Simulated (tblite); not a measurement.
Geometry relaxation of C5H12ClSi (charge −1)

The run: geometry relaxation of C5H12ClSi, charge −1. Method and program: GFN2-xTB geometry optimisation, gas phase (tblite 0.8.0).

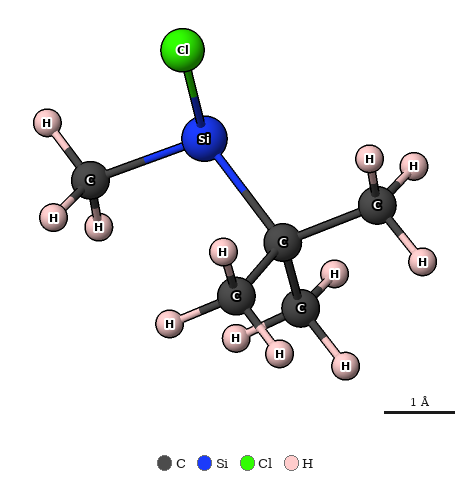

**Figure 1.** The starting structure (ball-and-stick view, seen at a tilt). Bond lengths as drawn: Cl–Si 2.06 Å, C–C 1.53 to 1.55 Å, C–H 1.09 to 1.11 Å and C–Si 1.86 to 1.97 Å.

The input:
```
{"job": {"xc": "GFN2-xTB", "basis": "xTB", "kind": "relax"}, "charge": -1, "multiplicity": 1}
C      2.589500    -0.359600     0.011000
Si     1.072200    -0.491900     1.074800
Cl     1.264300     0.820300     2.652100
C     -0.556800    -0.039500     0.057900
C     -0.719700    -1.027200    -1.112700
C     -0.487700     1.392400    -0.489800
C     -1.800400    -0.167500     0.970900
H      2.531300    -1.039400    -0.833300
H      2.701300     0.653300    -0.383700
H      3.483600    -0.600400     0.578800
H     -0.786700    -2.067200    -0.780400
H     -1.635400    -0.810000    -1.684500
H      0.118400    -0.955700    -1.808600
H     -0.389400     2.132000     0.313900
H     -1.388700     1.647200    -1.056600
H      0.372300     1.526400    -1.144600
H     -1.758800     0.532800     1.820200
H     -1.900900    -1.187100     1.387300
H     -2.718200     0.050400     0.420000
```

The first line tells a small driver script what to run in tblite; the rest is the geometry in Å.

Hardware: 1 CPU thread, shared host.

Command:
```bash
OMP_NUM_THREADS=1 python <driver script> task.json out
```

Output:
```
step      E/eV     max force
  0    -633.64082    3.191
  1    -633.81239    2.254
  2    -634.01956    0.786
  3    -634.05576    0.448
  4    -634.06963    0.257
  5    -634.07864    0.290
  6    -634.08568    0.268
  7    -634.09197    0.276
  8    -634.10020    0.301
  9    -634.10883    0.278
 10    -634.11494    0.164
 11    -634.11855    0.130
 12    -634.12162    0.142
 13    -634.12497    0.133
 14    -634.12851    0.133
 15    -634.13121    0.106
 16    -634.13312    0.120
 17    -634.13489    0.106
 18    -634.13666    0.098
 19    -634.13808    0.081
 20    -634.13914    0.086
 21    -634.14020    0.090
 22    -634.14157    0.095
 23    -634.14311    0.084
 24    -634.14435    0.070
 25    -634.14516    0.062
 26    -634.14578    0.076
 27    -634.14634    0.061
 28    -634.14677    0.050
 29    -634.14710    0.037
 30    -634.14747    0.054
 31    -634.14791    0.064
 32    -634.14829    0.046
 33    -634.14850    0.039
 34    -634.14862    0.031
 35    -634.14876    0.034
 36    -634.14895    0.040
 37    -634.14918    0.047
 38    -634.14939    0.045
 39    -634.14958    0.034
 40    -634.14976    0.032
 41    -634.14991    0.025
 42    -634.14999    0.020
 43    -634.15004    0.016
 44    -634.15009    0.024
 45    -634.15018    0.031
 46    -634.15029    0.030
 47    -634.15041    0.027
 48    -634.15052    0.027
 49    -634.15064    0.029
 50    -634.15080    0.036
 51    -634.15095    0.032
 52    -634.15106    0.023
 53    -634.15113    0.020
 54    -634.15120    0.025
 55    -634.15128    0.023
 56    -634.15134    0.020
 57    -634.15138    0.018
 58    -634.15142    0.015
 59    -634.15147    0.022
 60    -634.15154    0.023
 61    -634.15162    0.021
 62    -634.15169    0.017
 63    -634.15175    0.019
 64    -634.15182    0.021
 65    -634.15190    0.024
 66    -634.15199    0.020
 67    -634.15211    0.028
 68    -634.15226    0.034
 69    -634.15242    0.031
 70    -634.15255    0.020
 71    -634.15263    0.018
 72    -634.15270    0.021
 73    -634.15278    0.026
 74    -634.15286    0.023
 75    -634.15294    0.022
 76    -634.15303    0.025
 77    -634.15317    0.031
 78    -634.15335    0.035
 79    -634.15350    0.026
 80    -634.15356    0.011
 81    -634.15358    0.009
 82    -634.15359    0.009
 83    -634.15361    0.009
 84    -634.15362    0.008
 85    -634.15363    0.007
 86    -634.15364    0.007
 87    -634.15365    0.008
 88    -634.15367    0.011
 89    -634.15370    0.014
 90    -634.15373    0.012
 91    -634.15376    0.014
 92    -634.15380    0.013
 93    -634.15383    0.017
 94    -634.15387    0.018
 95    -634.15391    0.015
 96    -634.15393    0.009
 97    -634.15394    0.007
 98    -634.15395    0.008
 99    -634.15396    0.008
100    -634.15398    0.011
101    -634.15400    0.012
102    -634.15403    0.011
103    -634.15405    0.009
104    -634.15407    0.009
105    -634.15408    0.010
106    -634.15410    0.009
107    -634.15412    0.010
108    -634.15413    0.010
109    -634.15415    0.009
110    -634.15416    0.008
111    -634.15417    0.008
112    -634.15418    0.006
113    -634.15418    0.009
114    -634.15419    0.010
115    -634.15420    0.008
116    -634.15421    0.007
117    -634.15422    0.007
118    -634.15423    0.007
119    -634.15423    0.008
120    -634.15424    0.006
121    -634.15424    0.006
122    -634.15425    0.006
123    -634.15425    0.006
124    -634.15426    0.007
125    -634.15427    0.006
126    -634.15427    0.004
127    -634.15427    0.003
128    -634.15427    0.003
129    -634.15427    0.003
130    -634.15428    0.004
131    -634.15428    0.004
132    -634.15428    0.003
133    -634.15428    0.004
134    -634.15428    0.002
```

Trajectory as extended XYZ (Å, eV, eV/Å), 12 frames, from step=0 to step=134:
```
19
Properties=species:S:1:pos:R:3:forces:R:3 step=0 energy=-633.64082
C     2.5895   -0.3596    0.0110    0.4250   0.8130  -0.5660
Si    1.0722   -0.4919    1.0748   -1.7190  -2.6880   0.0730
Cl    1.2643    0.8203    2.6521    0.1320   1.1980   0.6000
C    -0.5568   -0.0395    0.0579    0.1710   0.1020   0.3430
C    -0.7197   -1.0272   -1.1127   -0.0930   0.2490   0.0780
C    -0.4877    1.3924   -0.4898   -0.1570   0.0160   0.1260
C    -1.8004   -0.1675    0.9709    0.3210  -0.1180   0.1340
H     2.5313   -1.0394   -0.8333   -0.0230  -0.0680  -0.0050
H     2.7013    0.6533   -0.3837    0.3780   0.1720  -0.2570
H     3.4836   -0.6004    0.5788    0.0150   0.0050  -0.0050
H    -0.7867   -2.0672   -0.7804    0.1170   0.2650   0.1710
H    -1.6354   -0.8100   -1.6845    0.1020   0.0330   0.0870
H     0.1184   -0.9557   -1.8086    0.0260   0.0230   0.1180
H    -0.3894    2.1320    0.3139   -0.0630  -0.2340   0.0200
H    -1.3887    1.6472   -1.0566   -0.0680   0.0640  -0.1100
H     0.3723    1.5264   -1.1446    0.0390  -0.1050  -0.1330
H    -1.7588    0.5328    1.8202    0.1840  -0.2520  -0.3120
H    -1.9009   -1.1871    1.3873    0.2620   0.4750  -0.2390
H    -2.7182    0.0504    0.4200   -0.0510   0.0490  -0.1240
19
Properties=species:S:1:pos:R:3:forces:R:3 step=12 energy=-634.12162
C     2.5238   -0.3514   -0.0085   -0.0610   0.0360   0.0610
Si    0.9744   -0.7344    1.0913    0.1070  -0.0320  -0.0610
Cl    1.2424    0.9597    2.5983   -0.0160   0.0460  -0.0580
C    -0.5379   -0.0524    0.0667    0.0150  -0.0290   0.0130
C    -0.7153   -1.0056   -1.1064    0.0080  -0.0450  -0.0420
C    -0.4625    1.3718   -0.4705    0.0130   0.0220   0.0050
C    -1.7707   -0.1604    0.9530   -0.0180  -0.0020   0.0430
H     2.5553   -1.0118   -0.8825   -0.0330   0.0710   0.1180
H     2.6194    0.6811   -0.3611   -0.0450  -0.0680   0.0290
H     3.4107   -0.5701    0.5899   -0.0190   0.0270  -0.1010
H    -0.7750   -2.0275   -0.7361    0.0020  -0.0700  -0.0790
H    -1.6252   -0.7846   -1.6746   -0.0080  -0.0070  -0.0100
H     0.1321   -0.9340   -1.7857    0.0330  -0.0640  -0.0410
H    -0.3682    2.0795    0.3510    0.0650   0.0270   0.0080
H    -1.3733    1.6178   -1.0312    0.0080   0.0610  -0.0060
H     0.3855    1.4967   -1.1437    0.0420   0.0180   0.0110
H    -1.6833    0.5300    1.7881   -0.0120  -0.0130   0.0780
H    -1.8540   -1.1703    1.3512   -0.0470  -0.0040   0.0430
H    -2.6882    0.0750    0.4035   -0.0350   0.0270  -0.0110
19
Properties=species:S:1:pos:R:3:forces:R:3 step=24 energy=-634.14435
C     2.4929   -0.3340    0.0055    0.0210   0.0430  -0.0450
Si    0.9712   -0.7489    1.1144    0.0060   0.0300  -0.0140
Cl    1.2087    1.0367    2.5302   -0.0140   0.0120   0.0320
C    -0.5380   -0.0817    0.0639    0.0000  -0.0380   0.0400
C    -0.7158   -1.0267   -1.1206    0.0000  -0.0110  -0.0310
C    -0.4219    1.3520   -0.4538   -0.0080  -0.0480   0.0270
C    -1.7727   -0.1671    0.9570   -0.0100   0.0180   0.0140
H     2.5066   -0.9824   -0.8742    0.0160   0.0040   0.0130
H     2.5368    0.7014   -0.3385   -0.0110   0.0140  -0.0200
H     3.4169   -0.5210    0.5544   -0.0480  -0.0350   0.0010
H    -0.7903   -2.0589   -0.7797    0.0010  -0.0110   0.0300
H    -1.6134   -0.7930   -1.7016   -0.0590   0.0350   0.0100
H     0.1365   -0.9598   -1.7946    0.0650  -0.0190  -0.0170
H    -0.2906    2.0364    0.3837    0.0390  -0.0020  -0.0320
H    -1.3261    1.6507   -1.0000    0.0110   0.0050   0.0050
H     0.4270    1.4620   -1.1307   -0.0150  -0.0070   0.0240
H    -1.6533    0.5078    1.8025   -0.0050  -0.0210   0.0300
H    -1.8957   -1.1771    1.3508    0.0070   0.0320  -0.0390
H    -2.6885    0.1128    0.4239    0.0030  -0.0010  -0.0290
19
Properties=species:S:1:pos:R:3:forces:R:3 step=36 energy=-634.14895
C     2.4849   -0.3147   -0.0064   -0.0020  -0.0020   0.0160
Si    0.9758   -0.7374    1.1187    0.0110  -0.0170   0.0080
Cl    1.1858    1.0593    2.5440   -0.0030  -0.0140  -0.0020
C    -0.5371   -0.0918    0.0709   -0.0050   0.0090  -0.0390
C    -0.7172   -1.0345   -1.1177   -0.0060   0.0040   0.0020
C    -0.4051    1.3392   -0.4467   -0.0030   0.0080  -0.0110
C    -1.7775   -0.1698    0.9554    0.0020   0.0060  -0.0170
H     2.4970   -0.9665   -0.8825    0.0000  -0.0140  -0.0040
H     2.5332    0.7179   -0.3551   -0.0110   0.0370   0.0010
H     3.4039   -0.5087    0.5452    0.0310  -0.0060  -0.0040
H    -0.8060   -2.0666   -0.7758    0.0020   0.0250   0.0030
H    -1.6141   -0.7846   -1.6964    0.0150  -0.0070   0.0100
H     0.1408   -0.9781   -1.7891   -0.0180  -0.0120   0.0300
H    -0.2457    2.0220    0.3865    0.0100  -0.0020  -0.0090
H    -1.3088    1.6580   -0.9820    0.0000  -0.0040   0.0070
H     0.4371    1.4330   -1.1340   -0.0140  -0.0050   0.0040
H    -1.6558    0.4854    1.8155    0.0000  -0.0040   0.0120
H    -1.9182   -1.1848    1.3259   -0.0040  -0.0080  -0.0030
H    -2.6826    0.1320    0.4161   -0.0050   0.0070  -0.0040
19
Properties=species:S:1:pos:R:3:forces:R:3 step=48 energy=-634.15052
C     2.4856   -0.3043   -0.0062    0.0030   0.0110  -0.0030
Si    0.9773   -0.7435    1.1163    0.0240  -0.0080   0.0090
Cl    1.1742    1.0411    2.5573    0.0020  -0.0100   0.0000
C    -0.5356   -0.0907    0.0706    0.0100  -0.0040   0.0100
C    -0.7186   -1.0406   -1.1108   -0.0010   0.0040   0.0060
C    -0.3989    1.3380   -0.4507   -0.0040  -0.0050  -0.0060
C    -1.7789   -0.1665    0.9514    0.0030   0.0000  -0.0020
H     2.4962   -0.9491   -0.8884   -0.0040   0.0120   0.0030
H     2.5208    0.7331   -0.3447   -0.0020   0.0050  -0.0050
H     3.4141   -0.4946    0.5324   -0.0160  -0.0090   0.0160
H    -0.8212   -2.0664   -0.7559   -0.0140   0.0020  -0.0070
H    -1.6081   -0.7848   -1.6968    0.0020  -0.0130  -0.0090
H     0.1447   -1.0059   -1.7755   -0.0030   0.0090   0.0060
H    -0.2139    2.0210    0.3771    0.0110  -0.0100  -0.0090
H    -1.3108    1.6657   -0.9657   -0.0060   0.0020  -0.0080
H     0.4282    1.4178   -1.1570   -0.0020   0.0140  -0.0030
H    -1.6555    0.4693    1.8263    0.0160  -0.0020  -0.0090
H    -1.9322   -1.1880    1.2996   -0.0160   0.0100   0.0060
H    -2.6772    0.1576    0.4133   -0.0050  -0.0080   0.0060
19
Properties=species:S:1:pos:R:3:forces:R:3 step=60 energy=-634.15154
C     2.4821   -0.2873   -0.0035    0.0130   0.0050  -0.0070
Si    0.9771   -0.7536    1.1099    0.0060  -0.0020   0.0060
Cl    1.1723    1.0102    2.5746   -0.0080  -0.0020   0.0000
C    -0.5356   -0.0960    0.0665   -0.0020  -0.0020   0.0220
C    -0.7215   -1.0499   -1.1101   -0.0020  -0.0020  -0.0030
C    -0.3956    1.3309   -0.4596    0.0010   0.0010   0.0000
C    -1.7763   -0.1604    0.9516   -0.0060  -0.0010   0.0110
H     2.4969   -0.9194   -0.8948    0.0070   0.0090  -0.0010
H     2.5145    0.7552   -0.3274   -0.0050  -0.0050   0.0060
H     3.4082   -0.4829    0.5367    0.0010  -0.0040   0.0010
H    -0.8410   -2.0720   -0.7514   -0.0080  -0.0130   0.0070
H    -1.6001   -0.7893   -1.7091   -0.0180   0.0100  -0.0080
H     0.1499   -1.0296   -1.7636    0.0120   0.0030  -0.0190
H    -0.1840    2.0114    0.3635   -0.0010   0.0040   0.0060
H    -1.3159    1.6676   -0.9530   -0.0070   0.0030  -0.0080
H     0.4151    1.4063   -1.1847    0.0120  -0.0090  -0.0100
H    -1.6355    0.4668    1.8298   -0.0020   0.0070  -0.0050
H    -1.9475   -1.1806    1.2953    0.0070   0.0020  -0.0010
H    -2.6729    0.1820    0.4218    0.0010  -0.0040   0.0010
19
Properties=species:S:1:pos:R:3:forces:R:3 step=73 energy=-634.15278
C     2.4912   -0.2633    0.0037   -0.0060   0.0040   0.0100
Si    0.9815   -0.7751    1.0927    0.0020  -0.0050   0.0090
Cl    1.1392    0.9631    2.5957    0.0020  -0.0040   0.0000
C    -0.5366   -0.1072    0.0639    0.0060   0.0010  -0.0250
C    -0.7409   -1.0583   -1.1131   -0.0050  -0.0040  -0.0030
C    -0.3854    1.3143   -0.4749    0.0050   0.0070  -0.0050
C    -1.7700   -0.1526    0.9601    0.0070   0.0000  -0.0070
H     2.5198   -0.8591   -0.9115   -0.0110   0.0000  -0.0030
H     2.5157    0.7907   -0.2773    0.0020   0.0210  -0.0090
H     3.4151   -0.4710    0.5430    0.0010  -0.0090   0.0090
H    -0.8844   -2.0788   -0.7572    0.0000   0.0060   0.0040
H    -1.6119   -0.7757   -1.7147    0.0020  -0.0080   0.0080
H     0.1341   -1.0542   -1.7641   -0.0180  -0.0100   0.0010
H    -0.1480    2.0003    0.3365   -0.0030  -0.0010   0.0110
H    -1.3103    1.6594   -0.9546    0.0030   0.0050   0.0000
H     0.4119    1.3687   -1.2172    0.0050   0.0010   0.0020
H    -1.6168    0.4862    1.8274   -0.0010   0.0090   0.0040
H    -1.9450   -1.1660    1.3204    0.0100  -0.0140  -0.0020
H    -2.6691    0.1879    0.4338   -0.0020   0.0010  -0.0040
19
Properties=species:S:1:pos:R:3:forces:R:3 step=85 energy=-634.15363
C     2.4944   -0.2421    0.0124    0.0010   0.0000   0.0000
Si    0.9829   -0.7862    1.0813   -0.0010  -0.0070  -0.0020
Cl    1.1185    0.9282    2.6126    0.0020   0.0020   0.0020
C    -0.5341   -0.1123    0.0540    0.0010   0.0000   0.0020
C    -0.7594   -1.0676   -1.1156   -0.0010   0.0000   0.0020
C    -0.3742    1.3075   -0.4868    0.0010  -0.0010   0.0000
C    -1.7604   -0.1484    0.9604    0.0010   0.0000  -0.0020
H     2.5237   -0.8115   -0.9197   -0.0040   0.0030  -0.0050
H     2.5208    0.8199   -0.2382    0.0030   0.0030   0.0010
H     3.4162   -0.4680    0.5483    0.0010  -0.0020  -0.0010
H    -0.9169   -2.0823   -0.7502    0.0040  -0.0010   0.0030
H    -1.6311   -0.7762   -1.7116   -0.0020  -0.0020  -0.0010
H     0.1092   -1.0841   -1.7745    0.0000   0.0040   0.0030
H    -0.1265    1.9905    0.3246   -0.0040  -0.0030   0.0000
H    -1.2984    1.6619   -0.9607    0.0020   0.0000   0.0000
H     0.4199    1.3553   -1.2331    0.0010  -0.0010   0.0010
H    -1.6020    0.5008    1.8193   -0.0050   0.0000  -0.0040
H    -1.9275   -1.1590    1.3334   -0.0030   0.0030  -0.0030
H    -2.6648    0.1827    0.4367    0.0010   0.0020   0.0030
19
Properties=species:S:1:pos:R:3:forces:R:3 step=97 energy=-634.15394
C     2.4953   -0.2331    0.0115   -0.0010   0.0010  -0.0020
Si    0.9845   -0.7909    1.0761    0.0000  -0.0020   0.0040
Cl    1.1215    0.9117    2.6212   -0.0030   0.0030  -0.0010
C    -0.5352   -0.1146    0.0539    0.0020  -0.0020   0.0030
C    -0.7633   -1.0740   -1.1114    0.0000  -0.0020  -0.0020
C    -0.3698    1.3030   -0.4897    0.0010   0.0010  -0.0020
C    -1.7630   -0.1431    0.9583    0.0030  -0.0020   0.0020
H     2.5162   -0.7779   -0.9356   -0.0070   0.0010   0.0010
H     2.5299    0.8350   -0.2116   -0.0020  -0.0030   0.0050
H     3.4180   -0.4800    0.5369   -0.0030  -0.0020  -0.0020
H    -0.9124   -2.0880   -0.7408    0.0020  -0.0050   0.0000
H    -1.6404   -0.7906   -1.7032   -0.0020   0.0060  -0.0010
H     0.1013   -1.0878   -1.7753    0.0050   0.0000  -0.0020
H    -0.1269    1.9863    0.3228   -0.0010   0.0060   0.0000
H    -1.2899    1.6582   -0.9708   -0.0040   0.0010  -0.0020
H     0.4296    1.3482   -1.2301    0.0050  -0.0010  -0.0040
H    -1.6051    0.5089    1.8152    0.0010  -0.0020   0.0000
H    -1.9353   -1.1517    1.3339    0.0000   0.0000   0.0010
H    -2.6648    0.1897    0.4312    0.0030   0.0010   0.0030
19
Properties=species:S:1:pos:R:3:forces:R:3 step=109 energy=-634.15415
C     2.4902   -0.2308    0.0121   -0.0010  -0.0010   0.0000
Si    0.9836   -0.7926    1.0806    0.0070   0.0060  -0.0010
Cl    1.1179    0.9147    2.6225   -0.0020   0.0000   0.0020
C    -0.5335   -0.1164    0.0553    0.0020   0.0010  -0.0070
C    -0.7612   -1.0763   -1.1100   -0.0010  -0.0010  -0.0010
C    -0.3659    1.3001   -0.4916   -0.0020   0.0020  -0.0030
C    -1.7618   -0.1419    0.9590    0.0030   0.0000  -0.0030
H     2.4961   -0.7577   -0.9454    0.0010   0.0020   0.0040
H     2.5293    0.8411   -0.1905    0.0060  -0.0060   0.0020
H     3.4163   -0.4944    0.5233   -0.0040  -0.0010  -0.0050
H    -0.9045   -2.0917   -0.7404   -0.0010   0.0010  -0.0010
H    -1.6415   -0.7951   -1.6983    0.0020  -0.0010  -0.0010
H     0.1012   -1.0856   -1.7773   -0.0020   0.0000   0.0060
H    -0.1287    1.9872    0.3196    0.0000  -0.0030  -0.0050
H    -1.2835    1.6523   -0.9799   -0.0020   0.0010   0.0030
H     0.4377    1.3432   -1.2280   -0.0010   0.0000   0.0040
H    -1.6012    0.5086    1.8163   -0.0030  -0.0020   0.0010
H    -1.9381   -1.1503    1.3335    0.0010   0.0000   0.0000
H    -2.6619    0.1949    0.4317   -0.0020   0.0000   0.0040
19
Properties=species:S:1:pos:R:3:forces:R:3 step=121 energy=-634.15424
C     2.4905   -0.2272    0.0130   -0.0010  -0.0010   0.0030
Si    0.9843   -0.7913    1.0805   -0.0010  -0.0020   0.0000
Cl    1.1124    0.9108    2.6289    0.0000   0.0010  -0.0040
C    -0.5335   -0.1166    0.0545    0.0010   0.0020  -0.0010
C    -0.7619   -1.0787   -1.1090    0.0000   0.0020   0.0010
C    -0.3656    1.2986   -0.4955    0.0000   0.0010  -0.0030
C    -1.7608   -0.1404    0.9596    0.0000  -0.0020   0.0000
H     2.4859   -0.7395   -0.9521    0.0020   0.0000  -0.0020
H     2.5397    0.8470   -0.1732    0.0000   0.0030   0.0000
H     3.4167   -0.5076    0.5147    0.0010  -0.0030  -0.0010
H    -0.9057   -2.0937   -0.7384    0.0000   0.0030   0.0020
H    -1.6419   -0.7982   -1.6980    0.0000   0.0010   0.0000
H     0.1006   -1.0891   -1.7759    0.0000  -0.0020   0.0020
H    -0.1288    1.9877    0.3141   -0.0010  -0.0020  -0.0010
H    -1.2825    1.6500   -0.9856   -0.0040   0.0000   0.0040
H     0.4387    1.3397   -1.2310    0.0040   0.0000   0.0000
H    -1.5987    0.5088    1.8177    0.0010   0.0000  -0.0020
H    -1.9374   -1.1488    1.3336   -0.0020  -0.0040   0.0020
H    -2.6618    0.1978    0.4346    0.0010   0.0000  -0.0020
19
Properties=species:S:1:pos:R:3:forces:R:3 step=134 energy=-634.15428
C     2.4913   -0.2288    0.0128    0.0010   0.0010  -0.0020
Si    0.9845   -0.7895    1.0815   -0.0020   0.0010   0.0000
Cl    1.1114    0.9174    2.6241    0.0020   0.0010   0.0000
C    -0.5332   -0.1158    0.0550   -0.0010  -0.0010  -0.0010
C    -0.7608   -1.0783   -1.1082    0.0000   0.0000  -0.0010
C    -0.3668    1.2997   -0.4948    0.0000  -0.0020   0.0010
C    -1.7611   -0.1416    0.9592    0.0000   0.0000   0.0000
H     2.4832   -0.7371   -0.9546   -0.0010   0.0010   0.0020
H     2.5446    0.8460   -0.1693    0.0010  -0.0010   0.0010
H     3.4173   -0.5156    0.5114   -0.0020   0.0010   0.0000
H    -0.9068   -2.0924   -0.7361    0.0000   0.0010  -0.0010
H    -1.6393   -0.7973   -1.6991    0.0000   0.0010   0.0000
H     0.1028   -1.0911   -1.7736    0.0010  -0.0010   0.0010
H    -0.1311    1.9888    0.3150    0.0000  -0.0010  -0.0010
H    -1.2846    1.6500   -0.9843    0.0020  -0.0010   0.0000
H     0.4380    1.3419   -1.2299   -0.0020   0.0010   0.0010
H    -1.6002    0.5068    1.8181    0.0010   0.0000   0.0000
H    -1.9374   -1.1507    1.3316   -0.0010   0.0010   0.0010
H    -2.6617    0.1968    0.4338    0.0000  -0.0010  -0.0010
```

Key numbers:

- outcome: converged
- total energy: −634.1543 eV
- wall time: 0.85 s
- peak memory: 0.18 GiB

Hardware: one thread of Arm Neoverse V2. The machine was shared with other jobs.
